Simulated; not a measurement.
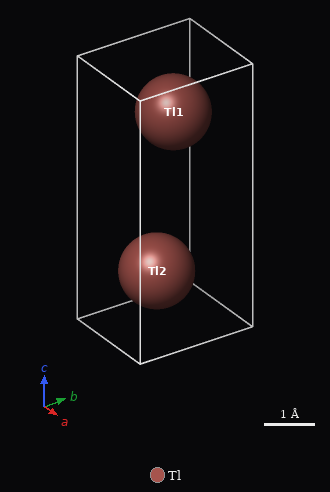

The input geometry (spheres-only view of the cell of the calculation, seen slightly off an axis; atoms are numbered from 1 in the order of the input).

# Tl: single-point calculation

- system: Tl (2 atoms in the cell)
- method: DFT PBE, spin-orbit coupling, plane waves, PAW

It belongs to a series of runs on one base structure; here: bulk with spin-orbit coupling. Figures and captions count atoms from 1; the log counts them from 0 in places.

Input file
```yaml
crystal:
  lattice:
    - [3.612429659, 0.0, 0.0]
    - [-1.8062148295, 3.1284558541, 0.0]
    - [0.0, 0.0, 5.5652678597]
  atoms:
    - { symbol: Tl, position: [0.3333333333, 0.6666666667, 0.75] }
    - { symbol: Tl, position: [0.6666666667, 0.3333333333, 0.25] }
basis:
  ecutwfc: 420
kpoints:
  mp_grid: { grid: [12, 12, 6] }
hamiltonian:
  xc: pbe
scf:
  occupations: { method: gaussian, width: 0.1 }
output:
  forces: true
  stress: true
  eigenvalues: true
magnetization:
  noncollinear: true
  spin_orbit: true
```

Hardware: 2 threads of Arm Neoverse V1, 24 GiB of memory available, shared host.

Launched with:
```bash
dft run input.yaml --threads 2 --pin off --max-ram 5632MiB --backend cpu --events-out ev --progress --plain --runs-dir out
```

Log
```
Engine: dft, aarch64-unknown-linux-gnu
Pseudopotentials: kind: paw_fr
Pseudopotential: Tl, paw_fr, valence charge 13, recommended cutoff 420 eV (normal), Tl.paw#standard-fr
Functional definition: PBE
  parameter kappa = 0.804
  parameter beta = 0.06672455060314922
  exchange = pbe_x(kappa = kappa, mu = beta*pi^2/3)
  correlation = pbe_c(beta = beta)
non-collinear run that drives no moment, with spin-orbit: no starting moment large enough to seed its density (crystal.atoms[].spin), no starting occupations that ask for one, no magnetisation constraint and no magnetic field, so the semilocal B_xc is pinned to zero
Crystal: 2 atoms, lattice volume = 62.895 Å³
Basis set: ecut = 420 eV, 1219 PW (Γ), exchange–correlation on 50×50×80 points (8 copies of the dense FFT grid, shifted against one another)
Bands: 34, of which v1, the nominal top of the filled ones, is band 26 counted from 1 (25 counted from 0)
Symmetry: 24 space group operations + 24 with time reversal
Magnetic group: BNS 194.264 (UNI 1494), of the structure as read, at distance tolerance 4.0e-5 Å
k-points: 76 of 864
Projection manifold: j_resolved (fully-relativistic pseudo-atomic orbitals)
Non-local potential: Tl, projectors of the file, l = 0: 2, l = 1: 4, l = 2: 4, l = 3: 2
PAW form: soft (Blöchl's): semilocal exchange-correlation on the pseudo side does not see the compensation charge
PAW one-centre angular grid: Tl, 590 points (default); XC on 64 Gauss nodes
Initial density: superposition of atomic densities (chi_scale 0.1, normalization cell)
Initial wavefunctions: pseudopotential atomic-orbital guess
Functional: x = pbe(κ = 0.804, μ = 0.2195149727645171), c = pbe(β = 0.06672455060314922)
SCF iter   1: F=—  HF=-22959.982862 eV  |F-HF|=—  |Δ(HF+E_count)|=         —  Δρ=1.00e-2  dr2=9.31e-2  dr2_m=0.00e0 (ungated)  ethr=3.10e-3  |M|=0.00e0 ∫|m|=0.00e0 μB  |m|>n=0.0e0 m-floor=0.0e0 τ_xc=0.0e0  β_m=0.30  ⟨swp⟩=6.9  Hψ=6192  notcnv=0  defer=8
preconditioner: auto → Resta (q_TF=auto, 2.355 Å⁻¹)  ε∞=4.4  [insulator: Δε(μ)=0.120 eV  Ē_g=12.975 eV  σ=0.100 eV  W_gap=0.56  n_scr=22 (ndim 8)  ℏωp=23.9 eV  f_vac=0.000  D(μ)=0.60/eV (n_scr^D=2)  ε∞_Penn≈4.4]
spin=Noncollinear: Resta preconditioning applied to the charge; magnetization (m_x, m_y, m_z) channels mix plain (no charge-response kernel on spin).
SCF iter   2: F=—  HF=-22959.955561 eV  |F-HF|=—  |Δ(HF+E_count)|=   2.73e-2  Δρ=6.97e-3  dr2=4.46e-2  dr2_m=0.00e0 (ungated)  ethr=3.58e-4  |M|=0.00e0 ∫|m|=0.00e0 μB  |m|>n=0.0e0 m-floor=0.0e0 τ_xc=0.0e0  β_m=0.61  ⟨swp⟩=1.3  Hψ=1781  notcnv=0  defer=24
SCF iter   3: F=—  HF=-22959.942038 eV  |F-HF|=—  |Δ(HF+E_count)|=   1.35e-2  Δρ=2.02e-3  dr2=1.49e-3  dr2_m=0.00e0 (ungated)  ethr=1.71e-4  |M|=0.00e0 ∫|m|=0.00e0 μB  |m|>n=0.0e0 m-floor=0.0e0 τ_xc=0.0e0  β_m=0.80  ⟨swp⟩=2.0  Hψ=2292  notcnv=0  defer=24
SCF iter   4: F=—  HF=-22959.942305 eV  |F-HF|=—  |Δ(HF+E_count)|=   2.67e-4  Δρ=5.21e-4  dr2=2.73e-4  dr2_m=0.00e0 (ungated)  ethr=5.72e-6  |M|=0.00e0 ∫|m|=0.00e0 μB  |m|>n=0.0e0 m-floor=0.0e0 τ_xc=0.0e0  β_m=0.75  ⟨swp⟩=2.0  Hψ=2297  notcnv=0  defer=106
SCF iter   5: F=—  HF=-22959.942225 eV  |F-HF|=—  |Δ(HF+E_count)|=   8.03e-5  Δρ=1.38e-4  dr2=1.50e-5  dr2_m=0.00e0 (ungated)  ethr=1.05e-6  |M|=0.00e0 ∫|m|=0.00e0 μB  |m|>n=0.0e0 m-floor=0.0e0 τ_xc=0.0e0  β_m=0.87  ⟨swp⟩=2.1  Hψ=2017  notcnv=0  defer=106
SCF iter   6: F=—  HF=-22959.942227 eV  |F-HF|=—  |Δ(HF+E_count)|=   2.75e-6  Δρ=1.37e-5  dr2=1.12e-7  dr2_m=0.00e0 (ungated)  ethr=5.78e-8  |M|=0.00e0 ∫|m|=0.00e0 μB  |m|>n=0.0e0 m-floor=0.0e0 τ_xc=0.0e0  β_m=0.94  ⟨swp⟩=2.0  Hψ=2168  notcnv=0  defer=106
SCF iter   7: F=-22959.942227 eV  HF=-22959.942227 eV  |F-HF|=6.57e-9  |Δ(HF+E_count)|=   1.11e-7  Δρ=4.00e-6  dr2=1.37e-8  dr2_m=0.00e0 (ungated)  ethr=3.85e-10  |M|=0.00e0 ∫|m|=0.00e0 μB  |m|>n=0.0e0 m-floor=0.0e0 τ_xc=0.0e0  ⟨swp⟩=8.4  Hψ=5120  notcnv=0
SCF 1 converged in 7 iterations: F = -22959.942227 eV  dr2 = 1.37e-8
  greatest PAW one-centre occupation: 0.961 electrons in one spin orbital (limit 2), on the Tl atom at site 1 (counted from 0), in its partial waves of l = 2
SCF converged after 7 iterations
Magnetization: |M| = 0.0000 μB,  M = (+0.0000, +0.0000, +0.0000) μB
Absolute magnetization: 0.0000 μB (∫|m|)
  site 0: m = (+0.0000, +0.0000, +0.0000) μB, |m| = 0.0000 μB  (R = 1.43 Å)
  site 1: m = (+0.0000, +0.0000, +0.0000) μB, |m| = 0.0000 μB  (R = 1.43 Å)
Free energy (F): -22959.942227 eV
Harris-Foulkes:  -22959.942227 eV  (|F-HF|=6.57e-9)
Internal energy: -22959.939314 eV  (E = F + TS)
E sigma→0 (E₀):  -22959.940771 eV
Entropy (-TS):   -0.002913 eV (-1.457 meV/atom)
Fermi energy:    8.936896 eV
--- Per-component energies (eV) ---
  E_band       = -14.669573
  E_kinetic    = 666.951155
  E_local      = -1858.325136  (includes V_loc(G=0)·N_el)
  E_nonlocal   = 632.666700
  E_hartree    = 686.237255
  E_xc         = -460.895861
  E_vxc        = -284.009585  (∫ρ·V_xc dr)
  E_paw        = -20400.899285  (= ΣΔE_a)
  E_vpaw       = -544.421625  (= ΣTr[D̂ρ^β])
  E_aug_tail   = 0.000066  (compensation charges beyond the density's cutoff)
  E_ewald      = -2225.674208
  E_smearing   = -0.002913  (= −TS)
  E_closure    = -0.000000  (closes the sum)
  Σ components = -22959.942227   (vs F -22959.942227, Δ=0.00e0)
--- Forces (eV/Å), atoms counted from 1 ---
  atom   1  Tl    -0.00000000     0.00000000     0.00000000
  atom   2  Tl     0.00000000    -0.00000000    -0.00000000
  max |Σ_I F_I| component: 4.63e-18 eV/Å
--- Stress (GPa, compression-positive) ---
       -0.558023      -0.000000       0.000000
       -0.000000      -0.558023       0.000000
        0.000000       0.000000       0.043799
  P = ⅓ Tr σ = -0.3574 GPa (-3.574 kbar)
--- Band table (eV; the first three rows and the last of 76) ---
  k-point 0: bands = ["-3.5650", "-3.5650", "-3.5603", "-3.5603", "-3.5448", "-3.5448", "-3.4853", "-3.4853", "-1.4443", "-1.4443", "-1.4034", "-1.4034", "-1.3913", "-1.3913", "-1.3881", "-1.3881", "-1.3801", "-1.3801", "-1.1082", "-1.1082", "-0.2860", "-0.2860", "4.3466", "4.3466", "6.6586", "6.6586", "15.1362", "15.1362", "16.4092", "16.4092", "16.7276", "16.7276", "18.6504", "18.6504"]
  k-point 1: bands = ["-3.5605", "-3.5605", "-3.5573", "-3.5573", "-3.5464", "-3.5464", "-3.4884", "-3.4884", "-1.4677", "-1.4677", "-1.4421", "-1.4421", "-1.3681", "-1.3681", "-1.3611", "-1.3611", "-1.3397", "-1.3397", "-1.1255", "-1.1255", "-0.1408", "-0.1408", "3.4342", "3.4342", "7.8515", "7.8515", "15.2546", "15.2546", "16.0763", "16.0763", "16.8575", "16.8575", "18.5587", "18.5587"]
  k-point 2: bands = ["-3.5597", "-3.5597", "-3.5509", "-3.5509", "-3.5383", "-3.5383", "-3.4985", "-3.4985", "-1.4895", "-1.4895", "-1.4806", "-1.4806", "-1.3253", "-1.3253", "-1.3097", "-1.3097", "-1.3081", "-1.3081", "-1.1736", "-1.1736", "0.3096", "0.3096", "2.1458", "2.1458", "9.9699", "9.9699", "14.6943", "14.6943", "15.6003", "15.6003", "17.0254", "17.0254", "17.2235", "17.2235"]
  k-point 75: bands = ["-3.5435", "-3.5435", "-3.5323", "-3.5323", "-3.4883", "-3.4883", "-3.4527", "-3.4527", "-1.5190", "-1.5190", "-1.3812", "-1.3812", "-1.3007", "-1.3007", "-1.2792", "-1.2792", "-1.2679", "-1.2679", "-1.1441", "-1.1441", "4.8258", "4.8258", "4.8528", "4.8528", "7.8898", "7.8898", "8.2986", "8.2986", "9.1259", "9.1259", "9.6934", "9.6934", "16.2427", "16.2427"]
```

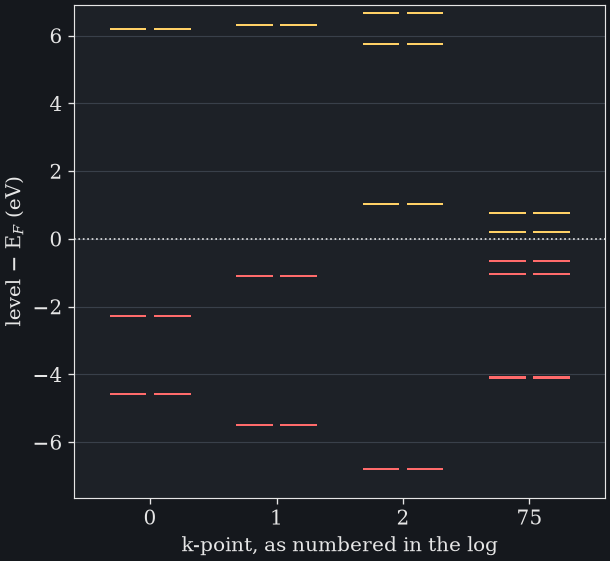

Kohn–Sham levels near the Fermi level (dotted) at the few k-points that the log prints; levels within 0.02 eV of each other stand side by side. The system is metallic on the full mesh.

Key numbers

| quantity | value |
| --- | --- |
| outcome | converged |
| space group (tolerance 0.01 Å) | P6₃/mmc (194) |
| electrons treated | 26 |
| free energy | −22959.9422 eV |
| Fermi energy | 8.937 eV |
| gap on the k-point mesh | none (metallic) |
| net moment of the cell | 0.00 μB |
| integrated absolute moment | 0.00 μB |
| pressure | −0.36 GPa |
| largest force (length of the vector) | under 0.001 eV/Å |
| wall time | 10 s (CPU time 20 s) |
| peak memory | 0.54 GiB |
